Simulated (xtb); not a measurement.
Geometry relaxation of GeBH$_{4}$OF (part 1 of 3)

System: GeBH$_{4}$OF.
Method: GFN1-xTB (xtb 6.7.1).

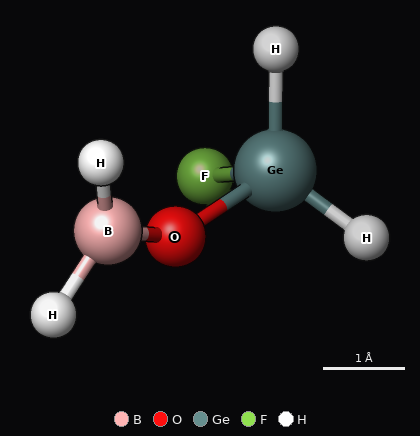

Fig. 1: The starting structure (ball-and-stick view, seen at a tilt). Sticks mark near contacts. Bond lengths as drawn: B–H 1.15 to 1.27 Å, B–O 1.32 Å, F–Ge 1.74 Å, Ge–H 1.42 to 1.55 Å and Ge–O 1.80 Å.

**The input (start.xyz)**
```
8
BFGeH4O
B     -0.692240     1.459290    -0.212840
O     -0.522810     0.147540    -0.179340
Ge     0.514480    -1.241780     0.312680
F      0.802660    -1.845830    -1.293280
H     -1.762940     1.860300    -0.764620
H     -0.048300     2.254880     0.314220
H      1.907790    -0.720820     0.742140
H     -0.329620    -2.028770     1.136730
```

**File xtb.inp**
```
$chrg 0
$spin 0
$end
```

Hardware: 1 thread of Intel Xeon @ 2.70GHz, 189 GiB of memory available, shared host.

Launched with:
```bash
xtb start.xyz --opt lax -I xtb.inp --gfn 1 > run.log
```

**Output**
```
* xtb version 6.7.1
   ID    Z sym.   atoms
    1    5 B      1
    2    8 O      2
    3   32 Ge     3
    4    9 F      4
    5    1 H      5-8

           -------------------------------------------------
          |                Calculation Setup                |
           -------------------------------------------------

          program call               : xtb start.xyz --opt lax -I xtb.inp --gfn 1
          coordinate file            : start.xyz
          omp threads                :                     1

           -------------------------------------------------
          |                 G F N 1 - x T B                 |
           -------------------------------------------------

      * Hamiltonian:
        H0-scaling (s, p, d)           1.850000    2.250000    2.000000
        zeta-weighting                 0.000000
      * Dispersion:
        s8                             2.400000
        a1                             0.630000
        a2                             5.000000
        s9                             0.000000
      * Repulsion:
        kExp                           1.500000
        rExp                           1.000000
      * Coulomb:
        alpha                          2.000000
        third order                    atomic
        anisotropic                    false
      * Halogen bond correction:
        rad-scale                      1.300000
        damping                        0.440000

          ...................................................
          :                      SETUP                      :
          :.................................................:
          :  # basis functions                  30          :
          :  # atomic orbitals                  29          :
          :  # shells                           17          :
          :  # electrons                        24          :
          :  # halogen bonds                     0          :
          :  max. iterations                   250          :
          :  Hamiltonian                  GFN1-xTB          :
          :  restarted?                      false          :
          :  GBSA solvation                  false          :
          :  PC potential                    false          :
          :  electronic temp.          300.0000000     K    :
          :  accuracy                    1.0000000          :
          :  -> integral cutoff          0.2500000E+02      :
          :  -> integral neglect         0.1000000E-07      :
          :  -> SCF convergence          0.1000000E-05 Eh   :
          :  -> wf. convergence          0.2000000E-04 e    :
          :  Broyden damping             0.4000000          :
          :  net charge                          0          :
          :  unpaired electrons                  0          :
          ...................................................

 iter      E             dE          RMSdq      gap      omega  full diag
   1    -15.0887562 -0.150888E+02  0.686E+00    6.10       0.0  T
   2    -15.0967105 -0.795432E-02  0.404E+00    3.61       1.0  T
   3    -14.9680124  0.128698E+00  0.320E+00    5.35       1.0  T
   4    -15.1685016 -0.200489E+00  0.751E-01    5.06       1.0  T
   5    -15.1696159 -0.111428E-02  0.349E-01    4.52       1.0  T
   6    -15.1718088 -0.219288E-02  0.112E-01    4.85       1.0  T
   7    -15.1719835 -0.174675E-03  0.444E-02    4.81       1.0  T
   8    -15.1720070 -0.234731E-04  0.897E-03    4.79       3.9  T
   9    -15.1720076 -0.695901E-06  0.485E-03    4.79       7.3  T
  10    -15.1720080 -0.398762E-06  0.268E-04    4.78     131.7  T
  11    -15.1720080 -0.453753E-09  0.387E-05    4.78     913.8  T
  12    -15.1720080 -0.955858E-11  0.246E-06    4.78   14355.1  T

   *** convergence criteria satisfied after 12 iterations ***

         #    Occupation            Energy/Eh            Energy/eV
      -------------------------------------------------------------
         1        2.0000           -0.8033353             -21.8599
       ...           ...                  ...                  ...
         6        2.0000           -0.5555380             -15.1170
         7        2.0000           -0.5226842             -14.2230
         8        2.0000           -0.5146095             -14.0032
         9        2.0000           -0.5118712             -13.9287
        10        2.0000           -0.5027226             -13.6798
        11        2.0000           -0.4857718             -13.2185
        12        2.0000           -0.4200817             -11.4310 (HOMO)
        13                         -0.2443080              -6.6480 (LUMO)
        14                         -0.2216358              -6.0310
        15                         -0.2036744              -5.5423
        16                         -0.2008292              -5.4648
        17                         -0.1808660              -4.9216
       ...                                ...                  ...
        29                          0.6400360              17.4163
      -------------------------------------------------------------
                  HL-Gap            0.1757737 Eh            4.7830 eV
             Fermi-level           -0.3321949 Eh           -9.0395 eV

 SCC (total)                   0 d,  0 h,  0 min,  0.012 sec
 SCC setup                      ...        0 min,  0.000 sec (  1.521%)
 Dispersion                     ...        0 min,  0.000 sec (  0.395%)
 classical contributions        ...        0 min,  0.000 sec (  0.150%)
 integral evaluation            ...        0 min,  0.003 sec ( 23.034%)
 iterations                     ...        0 min,  0.003 sec ( 29.431%)
 molecular gradient             ...        0 min,  0.005 sec ( 43.810%)
 printout                       ...        0 min,  0.000 sec (  1.567%)

         :::::::::::::::::::::::::::::::::::::::::::::::::::::
         ::                     SUMMARY                     ::
         :::::::::::::::::::::::::::::::::::::::::::::::::::::
         :: total energy             -15.098335840826 Eh    ::
         :: gradient norm              0.083884943333 Eh/a0 ::
         :: HOMO-LUMO gap              4.783046280334 eV    ::
         ::.................................................::
         :: SCC energy               -15.172008047247 Eh    ::
         :: -> electrostatic           0.072594136464 Eh    ::
         :: repulsion energy           0.075465376310 Eh    ::
         :: dispersion energy         -0.001793169888 Eh    ::
         :: halogen bond corr.         0.000000000000 Eh    ::
         :: add. restraining           0.000000000000 Eh    ::
         :: total charge               0.000000000000 e     ::
         :::::::::::::::::::::::::::::::::::::::::::::::::::::

      -----------------------------------------------------------
     |                   =====================                   |
     |                        A N C O P T                        |
     |                   =====================                   |
     |               Approximate Normal Coordinate               |
     |                Rational Function Optimizer                |
      -----------------------------------------------------------
      -----------------------------------------------------------
     |                   =====================                   |
     |                        A N C O P T                        |
     |                   =====================                   |
     |               Approximate Normal Coordinate               |
     |                Rational Function Optimizer                |
      -----------------------------------------------------------

          ...................................................
          :                      SETUP                      :
          :.................................................:
          :   optimization level               lax          :
          :   max. optcycles                   200          :
          :   ANC micro-cycles                  20          :
          :   degrees of freedom                18          :
          :.................................................:
          :   RF solver                   davidson          :
          :   write xtbopt.log                true          :
          :   linear?                        false          :
          :   energy convergence         0.2000000E-04 Eh   :
          :   grad. convergence          0.2500000E-02 Eh/α :
          :   maxmium RF displ.          1.0000000          :
          :   Hlow (freq-cutoff)         0.1000000E-01      :
          :   Hmax (freq-cutoff)         5.0000000          :
          :   S6 in model hess.         20.0000000          :
          ...................................................

generating ANC from exact Hessian ...
Using Lindh-Hessian (1995)
 Shifting diagonal of input Hessian by    1.0425988796624498E-002
 Lowest  eigenvalues of input Hessian
    0.010000    0.000000    0.000000    0.000000    0.000000    0.000000
    0.000000    0.010666    0.012555    0.018421    0.033645    0.035114
    0.040031    0.053702    0.061269    0.087447    0.177720    0.244514
 Highest eigenvalues
    0.361225    0.635639    0.692510    0.912939    1.089283    1.762658

........................................................................
.............................. CYCLE    1 ..............................
........................................................................

 iter      E             dE          RMSdq      gap      omega  full diag
   1    -15.1720080 -0.151720E+02  0.206E-06    4.78       0.0  T
   2    -15.1720080 -0.532907E-14  0.122E-06    4.78   28922.9  T
   3    -15.1720080 -0.266454E-13  0.728E-07    4.78   48553.0  T
     SCC iter.                  ...        0 min,  0.001 sec
     gradient                   ...        0 min,  0.005 sec
 * total energy  :   -15.0983358 Eh     change       -0.6927792E-13 Eh
   gradient norm :     0.0838815 Eh/α   predicted     0.0000000E+00 (-100.00%)
   displ. norm   :     0.4147957 α      lambda       -0.1432674E-01
   maximum displ.:     0.3470286 α      in ANC's #3, #5, #2, ...

........................................................................
.............................. CYCLE    2 ..............................
........................................................................

 iter      E             dE          RMSdq      gap      omega  full diag
   1    -15.1667359 -0.151667E+02  0.181E-01    4.92       0.0  T
   2    -15.1668394 -0.103500E-03  0.714E-02    4.95       1.0  T
   3    -15.1668452 -0.582732E-05  0.237E-02    4.96       1.5  T
   4    -15.1668493 -0.406166E-05  0.133E-02    4.97       2.6  T
   5    -15.1668519 -0.260299E-05  0.236E-03    4.97      15.0  T
   6    -15.1668519 -0.392607E-08  0.776E-04    4.97      45.6  T
   7    -15.1668519 -0.857789E-09  0.891E-05    4.97     396.9  T
   8    -15.1668519 -0.194724E-10  0.192E-05    4.97    1837.0  T
     SCC iter.                  ...        0 min,  0.002 sec
     gradient                   ...        0 min,  0.005 sec
 * total energy  :   -15.1012066 Eh     change       -0.2870741E-02 Eh
   gradient norm :     0.0454849 Eh/α   predicted    -0.8395858E-02 ( 192.46%)
   displ. norm   :     0.5535891 α      lambda       -0.2262303E-01
   maximum displ.:     0.4146199 α      in ANC's #3, #14, #5, ...

........................................................................
.............................. CYCLE    3 ..............................
........................................................................

 iter      E             dE          RMSdq      gap      omega  full diag
   1    -15.1754596 -0.151755E+02  0.238E-01    5.25       0.0  T
   2    -15.1756872 -0.227572E-03  0.990E-02    5.23       1.0  T
   3    -15.1756116  0.755705E-04  0.758E-02    5.24       1.0  T
   4    -15.1757684 -0.156819E-03  0.184E-02    5.24       1.9  T
   5    -15.1757735 -0.504662E-05  0.417E-03    5.24       8.5  T
   6    -15.1757736 -0.688367E-07  0.153E-03    5.24      23.1  T
   7    -15.1757736 -0.332015E-08  0.417E-04    5.24      84.9  T
   8    -15.1757736 -0.221766E-09  0.476E-05    5.24     743.4  T
   9    -15.1757736 -0.111893E-10  0.670E-06    5.24    5273.4  T
     SCC iter.                  ...        0 min,  0.002 sec
     gradient                   ...        0 min,  0.005 sec
 * total energy  :   -15.0968649 Eh     change        0.4341677E-02 Eh
   gradient norm :     0.1010731 Eh/α   predicted    -0.1477804E-01 (-440.38%)
   displ. norm   :     0.2430930 α      lambda       -0.2062035E-01
   maximum displ.:     0.1366923 α      in ANC's #14, #3, #12, ...

........................................................................
.............................. CYCLE    4 ..............................
........................................................................

 iter      E             dE          RMSdq      gap      omega  full diag
   1    -15.1748178 -0.151748E+02  0.190E-01    5.35       0.0  T
   2    -15.1749636 -0.145800E-03  0.700E-02    5.33       1.0  T
   3    -15.1749532  0.104410E-04  0.325E-02    5.28       1.1  T
   4    -15.1749804 -0.272625E-04  0.154E-02    5.32       2.3  T
   5    -15.1749847 -0.422007E-05  0.360E-03    5.31       9.8  T
   6    -15.1749847 -0.286919E-07  0.938E-04    5.31      37.7  T
   7    -15.1749847 -0.272323E-08  0.214E-04    5.31     165.2  T
   8    -15.1749847 -0.125118E-09  0.288E-05    5.31    1229.2  T
   9    -15.1749847 -0.250466E-11  0.198E-06    5.31   17855.9  T
     SCC iter.                  ...        0 min,  0.002 sec
     gradient                   ...        0 min,  0.005 sec
 * total energy  :   -15.1067731 Eh     change       -0.9908180E-02 Eh
   gradient norm :     0.0142685 Eh/α   predicted    -0.1091944E-01 (  10.21%)
   displ. norm   :     0.1788825 α      lambda       -0.1473441E-02
   maximum displ.:     0.1271579 α      in ANC's #4, #3, #6, ...
```

The xtb run behind this (8 atoms in its input) took 0.2 s (wall time) on one thread of Intel Xeon at 2.7 GHz. The machine was shared with other jobs.
